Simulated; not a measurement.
# Molecular dynamics of C$_{3}$H$_{7}$FSSi (part 1 of 5)

C$_{3}$H$_{7}$FSSi, computed with RKS r2SCAN-D4/6-31G*.

It belongs to a series of runs on one base structure; here: dynamics from the highest image of the converged band. Figures and captions count atoms from 1; the log counts them from 0 in places.

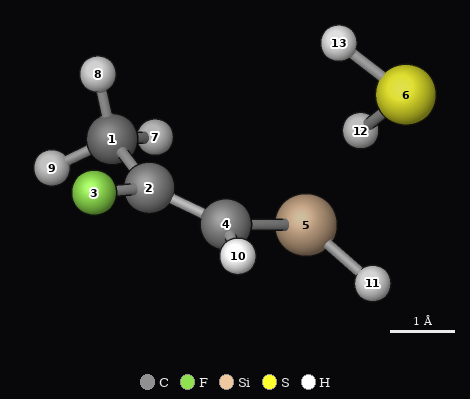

**Figure 1.** The structure as given in the input (ball-and-stick view, seen at a tilt; atoms are numbered from 1 in the order of the input). Bond lengths as drawn: C–C 1.35 to 1.49 Å, C–F 1.35 Å, C–H 1.09 to 1.10 Å, C–Si 1.86 Å, H–S 1.35 to 1.52 Å and H–Si 1.51 Å.

Summary

```csv
quantity,value
outcome,finished
mean temperature over the second half,1050 K
trajectory,"141 steps, 70.5 fs"
ensemble,nve
temperature in the input,300.0 K
time step,0.5 fs
potential energy (last step),−24648.1557 eV
mean-field energy (last step),−24648.0759 eV
largest force (length of the vector) (last step),3.841 eV/Å
hardware,"2 threads of Intel Xeon @ 2.50GHz (Skylake/Cascade Lake), 16 GiB of memory available, shared host"
wall time,9.8 min (CPU time 19 min)
peak memory,0.22 GiB
```

Remarks

So short a trajectory is not equilibrated.

Input file
```yaml
crystal:
  periodic: [false, false, false]
  atoms:
    - { symbol: C, position_ang: [-0.80589, 1.379326, 1.024015] }
    - { symbol: C, position_ang: [0.178752, 0.300335, 1.303388] }
    - { symbol: F, position_ang: [0.937402, 0.608916, 2.380672] }
    - { symbol: C, position_ang: [0.403411, -0.858705, 0.654914] }
    - { symbol: Si, position_ang: [-0.598885, -1.419675, -0.805497] }
    - { symbol: S, position_ang: [1.078892, -0.675776, -2.817922] }
    - { symbol: H, position_ang: [-1.451317, 1.119301, 0.180156] }
    - { symbol: H, position_ang: [-0.279859, 2.317368, 0.802577] }
    - { symbol: H, position_ang: [-1.424858, 1.560275, 1.91194] }
    - { symbol: H, position_ang: [1.203523, -1.478943, 1.062654] }
    - { symbol: H, position_ang: [-0.095732, -2.823755, -1.015065] }
    - { symbol: H, position_ang: [-0.374612, -0.623322, -2.36326] }
    - { symbol: H, position_ang: [1.249573, 0.559955, -2.303771] }
basis:
  gaussian: { orbitals: "6-31G*" }
hamiltonian:
  xc: r2scan
  dispersion: d4
md:
  timestep: 0.5
  n_steps: 141
  ensemble: nve
  temperature: 300.0
  initial_velocities: maxwell_boltzmann
  seed: 7717
```

Launched with:
```bash
dft run input.yaml --threads 2 --pin off --max-ram 3072MiB --backend cpu --events-out ev --progress --plain --runs-dir out
```

Output
```
Engine: dft, x86_64-unknown-linux-gnu
Functional definition: r2SCAN
  parameter k0 = 0.174
  parameter k1 = 0.065
  parameter a1 = 4.9479
  exchange = r2scan_x(k0 = k0, k1 = k1, a1 = a1)
  correlation = r2scan_c
1349 factors; their error is unknown
mean field evaluation 1: about -24640.4515 eV, gradient 5.2e1 eV
mean field evaluation 2: about -24633.4295 eV, gradient 6.8e1 eV
mean field evaluation 4: about -24646.9196 eV, gradient 5.4e0 eV
mean field evaluation 8: about -24647.0177 eV, gradient 3.6e-1 eV
mean field evaluation 16: about -24646.9075 eV, gradient 2.8e-3 eV
mean field -24646.90746197 eV, -905.7571429533 hartree, gradient 2.5e-5 eV, S^2 0.000000; 0 other end points of the search recorded, 0 dependent functions left out
the calculation of the forces begins
reference -24646.90747157 eV, -905.7571433064 hartree; 32, 32 occupied and 80, 80 virtual orbitals, 1349 factors
md step     0: t =     0.00 fs  T =   300.0 K  F+E_penalty+E_count = -24646.99266925 eV  E_kin = 0.426558 eV  conserved = -24646.56611125 eV  (33 SCF iters)
these checks for a lower state are left out or cut short: starts, cluster_reference, orbital_swaps, neighbouring_geometries, increment
1349 factors; their error is unknown
mean field -24646.89804544 eV, -905.7567969022 hartree, gradient 2.4e-5 eV, S^2 0.000000; 0 other end points of the search recorded, 0 dependent functions left out
the calculation of the forces begins
reference -24646.89805505 eV, -905.7567972554 hartree; 32, 32 occupied and 80, 80 virtual orbitals, 1349 factors
md step     1: t =     0.50 fs  T =   293.5 K  F+E_penalty+E_count = -24646.98326642 eV  E_kin = 0.417279 eV  conserved = -24646.56598728 eV  (34 SCF iters)
[... from here on the SCF iterations and repeated set-up lines of each step are left out, up to the last step ...]
md step     2: t =     1.00 fs  T =   275.4 K  F+E_penalty+E_count = -24646.95713213 eV  E_kin = 0.391512 eV  conserved = -24646.56562014 eV  (34 SCF iters)
md step     3: t =     1.50 fs  T =   249.6 K  F+E_penalty+E_count = -24646.92007704 eV  E_kin = 0.354956 eV  conserved = -24646.56512080 eV  (34 SCF iters)
md step     4: t =     2.00 fs  T =   221.8 K  F+E_penalty+E_count = -24646.87996829 eV  E_kin = 0.315328 eV  conserved = -24646.56464000 eV  (34 SCF iters)
md step     5: t =     2.50 fs  T =   197.0 K  F+E_penalty+E_count = -24646.84437361 eV  E_kin = 0.280057 eV  conserved = -24646.56431662 eV  (33 SCF iters)
md step     6: t =     3.00 fs  T =   178.8 K  F+E_penalty+E_count = -24646.81840577 eV  E_kin = 0.254181 eV  conserved = -24646.56422428 eV  (34 SCF iters)
md step     7: t =     3.50 fs  T =   168.2 K  F+E_penalty+E_count = -24646.80356269 eV  E_kin = 0.239213 eV  conserved = -24646.56434965 eV  (34 SCF iters)
md step     8: t =     4.00 fs  T =   164.1 K  F+E_penalty+E_count = -24646.79790255 eV  E_kin = 0.233290 eV  conserved = -24646.56461273 eV  (33 SCF iters)
md step     9: t =     4.50 fs  T =   163.4 K  F+E_penalty+E_count = -24646.79727529 eV  E_kin = 0.232367 eV  conserved = -24646.56490833 eV  (34 SCF iters)
md step    10: t =     5.00 fs  T =   163.1 K  F+E_penalty+E_count = -24646.79698593 eV  E_kin = 0.231845 eV  conserved = -24646.56514081 eV  (34 SCF iters)
md step    11: t =     5.50 fs  T =   160.4 K  F+E_penalty+E_count = -24646.79334435 eV  E_kin = 0.228104 eV  conserved = -24646.56523989 eV  (34 SCF iters)
md step    12: t =     6.00 fs  T =   154.5 K  F+E_penalty+E_count = -24646.78481745 eV  E_kin = 0.219651 eV  conserved = -24646.56516609 eV  (34 SCF iters)
md step    13: t =     6.50 fs  T =   146.1 K  F+E_penalty+E_count = -24646.77264139 eV  E_kin = 0.207717 eV  conserved = -24646.56492462 eV  (33 SCF iters)
md step    14: t =     7.00 fs  T =   137.9 K  F+E_penalty+E_count = -24646.76069110 eV  E_kin = 0.196111 eV  conserved = -24646.56458042 eV  (34 SCF iters)
md step    15: t =     7.50 fs  T =   133.7 K  F+E_penalty+E_count = -24646.75440244 eV  E_kin = 0.190145 eV  conserved = -24646.56425703 eV  (34 SCF iters)
md step    16: t =     8.00 fs  T =   136.9 K  F+E_penalty+E_count = -24646.75881321 eV  E_kin = 0.194713 eV  conserved = -24646.56409986 eV  (34 SCF iters)
md step    17: t =     8.50 fs  T =   149.2 K  F+E_penalty+E_count = -24646.77632214 eV  E_kin = 0.212114 eV  conserved = -24646.56420860 eV  (33 SCF iters)
md step    18: t =     9.00 fs  T =   169.2 K  F+E_penalty+E_count = -24646.80518669 eV  E_kin = 0.240608 eV  conserved = -24646.56457845 eV  (35 SCF iters)
md step    19: t =     9.50 fs  T =   193.1 K  F+E_penalty+E_count = -24646.83962145 eV  E_kin = 0.274527 eV  conserved = -24646.56509420 eV  (53 SCF iters)
md step    20: t =    10.00 fs  T =   215.2 K  F+E_penalty+E_count = -24646.87158555 eV  E_kin = 0.306005 eV  conserved = -24646.56558065 eV  (35 SCF iters)
md step    21: t =    10.50 fs  T =   230.4 K  F+E_penalty+E_count = -24646.89349520 eV  E_kin = 0.327618 eV  conserved = -24646.56587719 eV  (35 SCF iters)
md step    22: t =    11.00 fs  T =   235.5 K  F+E_penalty+E_count = -24646.90073389 eV  E_kin = 0.334841 eV  conserved = -24646.56589259 eV  (35 SCF iters)
md step    23: t =    11.50 fs  T =   230.3 K  F+E_penalty+E_count = -24646.89308398 eV  E_kin = 0.327454 eV  conserved = -24646.56562974 eV  (35 SCF iters)
md step    24: t =    12.00 fs  T =   217.7 K  F+E_penalty+E_count = -24646.87469184 eV  E_kin = 0.309513 eV  conserved = -24646.56517899 eV  (35 SCF iters)
md step    25: t =    12.50 fs  T =   202.5 K  F+E_penalty+E_count = -24646.85264799 eV  E_kin = 0.287957 eV  conserved = -24646.56469062 eV  (35 SCF iters)
md step    26: t =    13.00 fs  T =   190.1 K  F+E_penalty+E_count = -24646.83463654 eV  E_kin = 0.270312 eV  conserved = -24646.56432460 eV  (35 SCF iters)
md step    27: t =    13.50 fs  T =   184.4 K  F+E_penalty+E_count = -24646.82644654 eV  E_kin = 0.262258 eV  conserved = -24646.56418854 eV  (35 SCF iters)
md step    28: t =    14.00 fs  T =   187.1 K  F+E_penalty+E_count = -24646.83027794 eV  E_kin = 0.265978 eV  conserved = -24646.56429988 eV  (36 SCF iters)
md step    29: t =    14.50 fs  T =   196.8 K  F+E_penalty+E_count = -24646.84444892 eV  E_kin = 0.279861 eV  conserved = -24646.56458797 eV  (36 SCF iters)
md step    30: t =    15.00 fs  T =   210.7 K  F+E_penalty+E_count = -24646.86445878 eV  E_kin = 0.299521 eV  conserved = -24646.56493772 eV  (35 SCF iters)
md step    31: t =    15.50 fs  T =   224.7 K  F+E_penalty+E_count = -24646.88478151 eV  E_kin = 0.319545 eV  conserved = -24646.56523677 eV  (36 SCF iters)
md step    32: t =    16.00 fs  T =   235.8 K  F+E_penalty+E_count = -24646.90067899 eV  E_kin = 0.335282 eV  conserved = -24646.56539745 eV  (36 SCF iters)
md step    33: t =    16.50 fs  T =   242.1 K  F+E_penalty+E_count = -24646.90961778 eV  E_kin = 0.344250 eV  conserved = -24646.56536794 eV  (35 SCF iters)
md step    34: t =    17.00 fs  T =   244.0 K  F+E_penalty+E_count = -24646.91210558 eV  E_kin = 0.346965 eV  conserved = -24646.56514036 eV  (36 SCF iters)
md step    35: t =    17.50 fs  T =   244.1 K  F+E_penalty+E_count = -24646.91179852 eV  E_kin = 0.347035 eV  conserved = -24646.56476318 eV  (35 SCF iters)
md step    36: t =    18.00 fs  T =   246.4 K  F+E_penalty+E_count = -24646.91467491 eV  E_kin = 0.350324 eV  conserved = -24646.56435129 eV  (36 SCF iters)
md step    37: t =    18.50 fs  T =   255.4 K  F+E_penalty+E_count = -24646.92720253 eV  E_kin = 0.363143 eV  conserved = -24646.56405910 eV  (35 SCF iters)
md step    38: t =    19.00 fs  T =   274.2 K  F+E_penalty+E_count = -24646.95393187 eV  E_kin = 0.389912 eV  conserved = -24646.56401958 eV  (35 SCF iters)
md step    39: t =    19.50 fs  T =   303.3 K  F+E_penalty+E_count = -24646.99547719 eV  E_kin = 0.431206 eV  conserved = -24646.56427103 eV  (36 SCF iters)
md step    40: t =    20.00 fs  T =   339.9 K  F+E_penalty+E_count = -24647.04795569 eV  E_kin = 0.483227 eV  conserved = -24646.56472826 eV  (36 SCF iters)
md step    41: t =    20.50 fs  T =   379.2 K  F+E_penalty+E_count = -24647.10432071 eV  E_kin = 0.539106 eV  conserved = -24646.56521466 eV  (35 SCF iters)
md step    42: t =    21.00 fs  T =   416.0 K  F+E_penalty+E_count = -24647.15707057 eV  E_kin = 0.591527 eV  conserved = -24646.56554342 eV  (35 SCF iters)
md step    43: t =    21.50 fs  T =   447.0 K  F+E_penalty+E_count = -24647.20115153 eV  E_kin = 0.635561 eV  conserved = -24646.56559023 eV  (34 SCF iters)
md step    44: t =    22.00 fs  T =   471.6 K  F+E_penalty+E_count = -24647.23592688 eV  E_kin = 0.670597 eV  conserved = -24646.56533002 eV  (34 SCF iters)
md step    45: t =    22.50 fs  T =   492.8 K  F+E_penalty+E_count = -24647.26558718 eV  E_kin = 0.700746 eV  conserved = -24646.56484089 eV  (34 SCF iters)
md step    46: t =    23.00 fs  T =   516.0 K  F+E_penalty+E_count = -24647.29794150 eV  E_kin = 0.733665 eV  conserved = -24646.56427691 eV  (33 SCF iters)
md step    47: t =    23.50 fs  T =   547.3 K  F+E_penalty+E_count = -24647.34202588 eV  E_kin = 0.778211 eV  conserved = -24646.56381486 eV  (33 SCF iters)
md step    48: t =    24.00 fs  T =   592.0 K  F+E_penalty+E_count = -24647.40535500 eV  E_kin = 0.841764 eV  conserved = -24646.56359097 eV  (33 SCF iters, 3 dispersion substeps)
md step    49: t =    24.50 fs  T =   652.8 K  F+E_penalty+E_count = -24647.49179491 eV  E_kin = 0.928141 eV  conserved = -24646.56365410 eV  (34 SCF iters, 3 dispersion substeps)
md step    50: t =    25.00 fs  T =   729.2 K  F+E_penalty+E_count = -24647.60077342 eV  E_kin = 1.036812 eV  conserved = -24646.56396172 eV  (53 SCF iters, 3 dispersion substeps)
md step    51: t =    25.50 fs  T =   818.3 K  F+E_penalty+E_count = -24647.72790235 eV  E_kin = 1.163486 eV  conserved = -24646.56441646 eV  (34 SCF iters, 3 dispersion substeps)
md step    52: t =    26.00 fs  T =   915.4 K  F+E_penalty+E_count = -24647.86649150 eV  E_kin = 1.301581 eV  conserved = -24646.56491011 eV  (32 SCF iters, 3 dispersion substeps)
md step    53: t =    26.50 fs  T =  1015.5 K  F+E_penalty+E_count = -24648.00927727 eV  E_kin = 1.443925 eV  conserved = -24646.56535189 eV  (32 SCF iters, 3 dispersion substeps)
md step    54: t =    27.00 fs  T =  1114.2 K  F+E_penalty+E_count = -24648.14992114 eV  E_kin = 1.584249 eV  conserved = -24646.56567250 eV  (33 SCF iters, 3 dispersion substeps)
md step    55: t =    27.50 fs  T =  1208.5 K  F+E_penalty+E_count = -24648.28413292 eV  E_kin = 1.718303 eV  conserved = -24646.56583016 eV  (32 SCF iters, 3 dispersion substeps)
md step    56: t =    28.00 fs  T =  1297.2 K  F+E_penalty+E_count = -24648.41028818 eV  E_kin = 1.844458 eV  conserved = -24646.56582992 eV  (33 SCF iters, 3 dispersion substeps)
md step    57: t =    28.50 fs  T =  1381.0 K  F+E_penalty+E_count = -24648.52927059 eV  E_kin = 1.963530 eV  conserved = -24646.56574098 eV  (33 SCF iters, 3 dispersion substeps)
md step    58: t =    29.00 fs  T =  1461.2 K  F+E_penalty+E_count = -24648.64331326 eV  E_kin = 2.077625 eV  conserved = -24646.56568818 eV  (32 SCF iters, 3 dispersion substeps)
md step    59: t =    29.50 fs  T =  1539.0 K  F+E_penalty+E_count = -24648.75401196 eV  E_kin = 2.188205 eV  conserved = -24646.56580717 eV  (33 SCF iters, 3 dispersion substeps)
md step    60: t =    30.00 fs  T =  1613.4 K  F+E_penalty+E_count = -24648.86026122 eV  E_kin = 2.294097 eV  conserved = -24646.56616455 eV  (33 SCF iters, 3 dispersion substeps)
md step    61: t =    30.50 fs  T =  1681.3 K  F+E_penalty+E_count = -24648.95722799 eV  E_kin = 2.390512 eV  conserved = -24646.56671631 eV  (33 SCF iters, 3 dispersion substeps)
md step    62: t =    31.00 fs  T =  1737.0 K  F+E_penalty+E_count = -24649.03704148 eV  E_kin = 2.469726 eV  conserved = -24646.56731549 eV  (33 SCF iters, 3 dispersion substeps)
md step    63: t =    31.50 fs  T =  1774.6 K  F+E_penalty+E_count = -24649.09103932 eV  E_kin = 2.523264 eV  conserved = -24646.56777575 eV  (33 SCF iters, 3 dispersion substeps)
md step    64: t =    32.00 fs  T =  1789.7 K  F+E_penalty+E_count = -24649.11259863 eV  E_kin = 2.544640 eV  conserved = -24646.56795879 eV  (33 SCF iters, 3 dispersion substeps)
md step    65: t =    32.50 fs  T =  1780.4 K  F+E_penalty+E_count = -24649.09934950 eV  E_kin = 2.531547 eV  conserved = -24646.56780298 eV  (33 SCF iters, 3 dispersion substeps)
md step    66: t =    33.00 fs  T =  1749.0 K  F+E_penalty+E_count = -24649.05411360 eV  E_kin = 2.486769 eV  conserved = -24646.56734501 eV  (34 SCF iters, 3 dispersion substeps)
md step    67: t =    33.50 fs  T =  1700.3 K  F+E_penalty+E_count = -24648.98430177 eV  E_kin = 2.417584 eV  conserved = -24646.56671776 eV  (33 SCF iters, 3 dispersion substeps)
md step    68: t =    34.00 fs  T =  1641.4 K  F+E_penalty+E_count = -24648.89990608 eV  E_kin = 2.333813 eV  conserved = -24646.56609318 eV  (34 SCF iters, 3 dispersion substeps)
md step    69: t =    34.50 fs  T =  1579.0 K  F+E_penalty+E_count = -24648.81078406 eV  E_kin = 2.245147 eV  conserved = -24646.56563734 eV  (34 SCF iters, 3 dispersion substeps)
md step    70: t =    35.00 fs  T =  1518.2 K  F+E_penalty+E_count = -24648.72408095 eV  E_kin = 2.158633 eV  conserved = -24646.56544785 eV  (33 SCF iters, 3 dispersion substeps)
md step    71: t =    35.50 fs  T =  1460.9 K  F+E_penalty+E_count = -24648.64272392 eV  E_kin = 2.077206 eV  conserved = -24646.56551789 eV  (33 SCF iters, 3 dispersion substeps)
md step    72: t =    36.00 fs  T =  1406.4 K  F+E_penalty+E_count = -24648.56552491 eV  E_kin = 1.999773 eV  conserved = -24646.56575229 eV  (33 SCF iters, 3 dispersion substeps)
md step    73: t =    36.50 fs  T =  1352.2 K  F+E_penalty+E_count = -24648.48864870 eV  E_kin = 1.922628 eV  conserved = -24646.56602039 eV  (33 SCF iters, 3 dispersion substeps)
md step    74: t =    37.00 fs  T =  1295.1 K  F+E_penalty+E_count = -24648.40767473 eV  E_kin = 1.841470 eV  conserved = -24646.56620431 eV  (33 SCF iters, 3 dispersion substeps)
md step    75: t =    37.50 fs  T =  1233.1 K  F+E_penalty+E_count = -24648.31951199 eV  E_kin = 1.753292 eV  conserved = -24646.56622030 eV  (32 SCF iters, 3 dispersion substeps)
md step    76: t =    38.00 fs  T =  1165.9 K  F+E_penalty+E_count = -24648.22377101 eV  E_kin = 1.657743 eV  conserved = -24646.56602775 eV  (34 SCF iters, 3 dispersion substeps)
md step    77: t =    38.50 fs  T =  1095.6 K  F+E_penalty+E_count = -24648.12340896 eV  E_kin = 1.557768 eV  conserved = -24646.56564134 eV  (34 SCF iters, 3 dispersion substeps)
md step    78: t =    39.00 fs  T =  1026.3 K  F+E_penalty+E_count = -24648.02444987 eV  E_kin = 1.459305 eV  conserved = -24646.56514488 eV  (34 SCF iters, 3 dispersion substeps)
md step    79: t =    39.50 fs  T =   963.5 K  F+E_penalty+E_count = -24647.93461613 eV  E_kin = 1.369932 eV  conserved = -24646.56468435 eV  (34 SCF iters, 3 dispersion substeps)
md step    80: t =    40.00 fs  T =   911.9 K  F+E_penalty+E_count = -24647.86104019 eV  E_kin = 1.296622 eV  conserved = -24646.56441866 eV  (33 SCF iters, 3 dispersion substeps)
md step    81: t =    40.50 fs  T =   874.5 K  F+E_penalty+E_count = -24647.80780270 eV  E_kin = 1.243351 eV  conserved = -24646.56445131 eV  (34 SCF iters, 3 dispersion substeps)
md step    82: t =    41.00 fs  T =   850.7 K  F+E_penalty+E_count = -24647.77437697 eV  E_kin = 1.209606 eV  conserved = -24646.56477113 eV  (53 SCF iters, 3 dispersion substeps)
md step    83: t =    41.50 fs  T =   837.3 K  F+E_penalty+E_count = -24647.75581323 eV  E_kin = 1.190558 eV  conserved = -24646.56525517 eV  (33 SCF iters, 3 dispersion substeps)
md step    84: t =    42.00 fs  T =   829.1 K  F+E_penalty+E_count = -24647.74464364 eV  E_kin = 1.178919 eV  conserved = -24646.56572414 eV  (33 SCF iters, 3 dispersion substeps)
md step    85: t =    42.50 fs  T =   821.2 K  F+E_penalty+E_count = -24647.73366365 eV  E_kin = 1.167644 eV  conserved = -24646.56601925 eV  (32 SCF iters, 3 dispersion substeps)
md step    86: t =    43.00 fs  T =   810.5 K  F+E_penalty+E_count = -24647.71843985 eV  E_kin = 1.152387 eV  conserved = -24646.56605291 eV  (31 SCF iters, 3 dispersion substeps)
md step    87: t =    43.50 fs  T =   796.8 K  F+E_penalty+E_count = -24647.69870916 eV  E_kin = 1.132880 eV  conserved = -24646.56582890 eV  (32 SCF iters, 3 dispersion substeps)
md step    88: t =    44.00 fs  T =   782.7 K  F+E_penalty+E_count = -24647.67832586 eV  E_kin = 1.112890 eV  conserved = -24646.56543549 eV  (31 SCF iters, 3 dispersion substeps)
md step    89: t =    44.50 fs  T =   772.8 K  F+E_penalty+E_count = -24647.66387642 eV  E_kin = 1.098864 eV  conserved = -24646.56501195 eV  (31 SCF iters, 3 dispersion substeps)
md step    90: t =    45.00 fs  T =   772.1 K  F+E_penalty+E_count = -24647.66249124 eV  E_kin = 1.097800 eV  conserved = -24646.56469080 eV  (31 SCF iters, 3 dispersion substeps)
md step    91: t =    45.50 fs  T =   784.3 K  F+E_penalty+E_count = -24647.67972086 eV  E_kin = 1.115174 eV  conserved = -24646.56454674 eV  (30 SCF iters, 3 dispersion substeps)
md step    92: t =    46.00 fs  T =   811.4 K  F+E_penalty+E_count = -24647.71827573 eV  E_kin = 1.153695 eV  conserved = -24646.56458071 eV  (33 SCF iters, 3 dispersion substeps)
md step    93: t =    46.50 fs  T =   853.2 K  F+E_penalty+E_count = -24647.77786819 eV  E_kin = 1.213109 eV  conserved = -24646.56475882 eV  (32 SCF iters, 3 dispersion substeps)
```
